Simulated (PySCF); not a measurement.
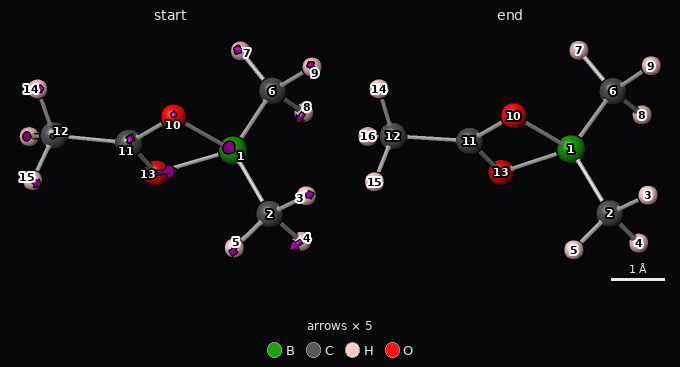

The structure of C4H9BO2 before (left) and after (right) a relaxation, at one scale. The purple arrows give the displacements, 5 times their true length.

The picture is a ball-and-stick view, seen at a tilt.

The start comes from GFN2-xTB. Its atoms were then displaced at random by about 0.03 Å.

Method: PBE0-D3(BJ)/def2-SVP geometry optimisation, gas phase in PySCF. 

Question: Summarise the run.

Answer: O13 moves most after the best rigid fit: 0.11 Å. Largest moves by element: O 0.11 Å, B 0.09 Å, H 0.06 Å, C 0.04 Å. Among the contacts that change: C11–O13 1.188 → 1.268 Å, B1–O10 1.689 → 1.611 Å, B1–O13 1.659 → 1.613 Å, C12–H16 1.054 → 1.097 Å. Bond angles that change, for instance: H4–C2–H5 113.4° → 107.8°, O10–B1–O13 75.1° → 80.3°, C2–B1–O10 107.0° → 112.0°. The energy falls by 0.543 eV in 8 geometry steps. The run took 79 s on 1 thread of Arm Neoverse V1 (shared host).
